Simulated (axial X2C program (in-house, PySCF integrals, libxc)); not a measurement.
Relativistic diatomic calculation, with input and output: TcCl⁻

System: TcCl⁻, single determinant with M_S = 5/2 and |Λ| = 0.
Method: HF, spin-free X2C-1e, Tc dyall-acv3z, Cl dyall-av3z (cores contracted) (axial X2C program (in-house, PySCF integrals, libxc)).

### The input
```
{"zs": [43, 17], "q": -1, "bas": ["dyall-acv3z", "dyall-av3z"], "levels": ["PBE0", "HF", "BHandHLYP"], "cc": true, "r0": 2.27, "thr": -2.0, "nmax": 90, "npts": 10, "nst": 2, "ntry": 6}
```

The line is the task of a batch: nuclear charges, charge, bases, the levels to run, a first guess of the distance and further settings. This report covers HF without spin-orbit coupling. The log is that of the reference distance 2.43 Å.

Hardware: 1 thread of Arm Neoverse V1, 24 GiB of memory available, shared host.

The run was one of a batch that the task file lists, launched with:
```bash
python <driver script> task.json out
```

### Log
```
spin-free X2C-1e  HF
basis functions 221  fitting functions 1032  grid points 5079
iter        total energy     max residual
   1      -4744.093295021     4.30e-01
   2      -4744.124595671     1.07e-02
   3      -4744.129096837     4.97e-02
   4      -4744.131742931     3.05e-02
   5      -4744.133551268     3.63e-03
   6      -4744.134455684     1.51e-02
   7      -4744.134922945     8.97e-03
   8      -4744.135123482     1.02e-03
   9      -4744.135213943     2.87e-03
  10      -4744.135233212     1.48e-03
  11      -4744.135237800     1.98e-04
  12      -4744.135239300     3.81e-04
  13      -4744.135239717     2.30e-04
  14      -4744.135239782     3.53e-05
  15      -4744.135239794     2.29e-05
  16      -4744.135239798     2.43e-05
  17      -4744.135239799     6.75e-06
  18      -4744.135239800     3.07e-06
  19      -4744.135239800     2.92e-06
converged
one-electron -6871.30025809  Coulomb 2123.38816440  exact exchange -155.41184619  xc functional 0.00000000  nuclear repulsion 159.18870008
correlated 15  virtual 297  natural virtual 89  E(MP2) -0.342927343  MP2 remainder -0.029033679
iter   CCSD correlation   residual
   1     -0.331064836   1.59e-01
   2     -0.342043892   7.83e-02
   3     -0.344664901   4.26e-02
   4     -0.344908428   2.04e-02
   5     -0.345217208   1.01e-02
   6     -0.345436324   5.25e-03
   7     -0.345435938   1.85e-03
   8     -0.345449508   6.42e-04
   9     -0.345446340   2.68e-04
  10     -0.345449175   1.23e-04
  11     -0.345448268   4.49e-05
  12     -0.345448299   1.77e-05
  13     -0.345448242   7.55e-06
  14     -0.345448239   3.04e-06
(T) -0.013041599006343071  T1 0.0748  D1 0.2799  max T2 0.118
```

### The points of the curve

```csv
R (Å),E (hartree),"dipole (D; origin at the first atom, positive when the second is positive)",highest filled (eV),lowest empty (eV)
2.284,−4744.125713,−0.44,−0.34,2.06
2.357,−4744.131676,−0.82,−0.39,2.07
2.430,−4744.135240,−1.29,−0.45,2.07
2.515,−4744.137180,−1.91,−0.53,2.07
2.600,−4744.137431,−2.59,−0.62,2.08
```

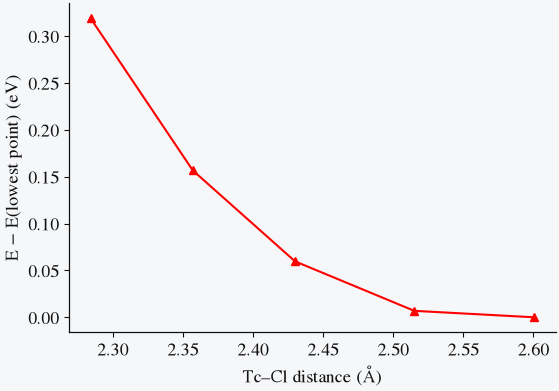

**Figure 1.** Energy at 5 bond lengths, for one set of occupations held fixed; the line joins the points. The lowest point is at 2.60 Å, the end of the range, so no minimum is bracketed. The lowest point lies 1.26 eV below Tc + Cl⁻.

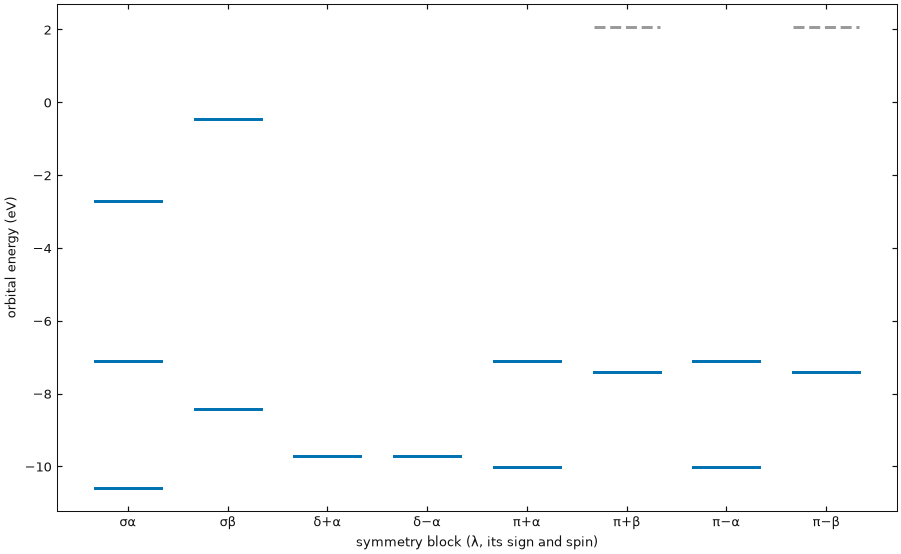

**Figure 2.** Orbital energies near the frontier at 2.43 Å, filled (solid) and empty (dashed); a label such as π−α means λ = −1 and α spin. The highest filled orbital (σβ; 76 % Tc s, 8 % Tc d) lies at −0.45 eV, the lowest empty one (π−β; 100 % Tc p) at 2.07 eV.

### Key numbers

- outcome: converged
- largest ⟨S²⟩ along the curve: 9.04
- wall time: 8.2 s
- peak memory: 1 GiB

### Remarks

Hartree–Fock lacks correlation, so it usually binds too weakly. To bear in mind: 5 of the 10 points asked for were kept.
